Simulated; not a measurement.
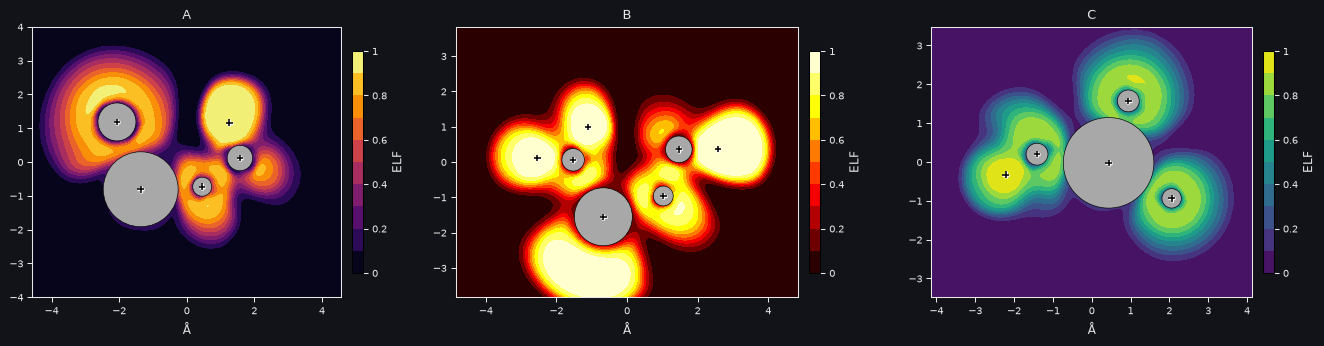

The ELF of 3 systems, each on a plane through atoms (crosses mark nuclei in the plane; grey discs cover the cores).

Level of theory: isolated molecule in a Gaussian basis; Kohn-Sham density functional theory, functional PBE0.

System 1: CH5GeNO (SMILES C[O][Ge][NH2]), the plane of atoms Ge2, N3 and H8. Geometry: PBE0-D4/def2-SVP.

```yaml
atoms:
  - { symbol: C, position_ang: [0.1743, 0.6966, -1.1088] }
  - { symbol: Ge, position_ang: [1.1714, -1.3363, 0.6490] }
  - { symbol: N, position_ang: [-0.3808, -0.7935, 1.4440] }
  - { symbol: O, position_ang: [1.1411, -0.2508, -0.7821] }
  - { symbol: H, position_ang: [0.4547, 1.1924, -2.0531] }
  - { symbol: H, position_ang: [-0.8282, 0.2487, -1.2568] }
  - { symbol: H, position_ang: [0.0749, 1.4868, -0.3386] }
  - { symbol: H, position_ang: [-1.0237, -0.0795, 1.1158] }
  - { symbol: H, position_ang: [-0.6953, -1.2106, 2.3137] }
```

System 2: CH3FMoO2S, the plane of atoms O4, Mo3 and S6. Geometry: PBE0-D4/def2-SVP; core potentials replace the inner electrons of Mo.

| atom | x (Å) | y (Å) | z (Å) |
| --- | --- | --- | --- |
| C | -1.0601 | 0.9496 | 0.6703 |
| F | 0.9031 | -2.7557 | -0.2026 |
| Mo | 0.8939 | -0.9834 | -0.7158 |
| O | -0.5901 | -0.1279 | -0.0924 |
| O | 0.9440 | -0.8462 | -2.3747 |
| S | 2.5693 | 0.0251 | 0.0820 |
| H | -0.2330 | 1.4085 | 1.2369 |
| H | -1.5146 | 1.7010 | 0.0064 |
| H | -1.8240 | 0.5826 | 1.3728 |

System 3: Cl2FHO2W (SMILES [O]=[W]([OH])([F])([Cl])[Cl]), the plane of atoms F3, W6 and O4. Geometry: PBE0-D4/def2-SVP; core potentials replace the inner electrons of W.

```xyz
7

Cl    0.0176   -1.2862   -1.8854
Cl    0.2938    2.0764    0.9007
F    -1.1907    1.2025   -1.3332
O    -1.7057   -0.4941    0.7653
O     1.0026   -0.7630    0.8215
W    -0.3808    0.0920   -0.0733
H     1.9632   -0.8276    0.8045
```

**Match each panel to its system.**

Panel A is system 2, CH3FMoO2S: the plane holds C, Mo, O, S and H. C–O (1.40 Å): the ELF peaks at about 0.90 between the atoms; a polar covalent bond. Panel B is system 1, CH5GeNO: the plane holds C, Ge, N, O and H. C–O (1.39 Å): the ELF peaks at about 0.85 between the atoms, as expected for a shared but strongly polarised pair. Panel C is system 3, Cl2FHO2W: the plane holds F, O, W and H. W–O (1.67 Å): the ELF peaks at about 0.80 in the valence shell of O, 0.5 Å from its nucleus, and drops to about 0.35 between the two atoms.

Time and hardware: 3 timed runs behind this (inputs of 7 to 9 atoms) took 6.6 to 6.9 s of wall time each, on 2 threads of Arm Neoverse V2. Launch command: `dft run input.yaml --threads 2 --pin off --max-ram 5220MiB --events-out events.jsonl --progress --plain --runs-dir runs`. The hosts were shared, so the times are rough. The program was a development build.
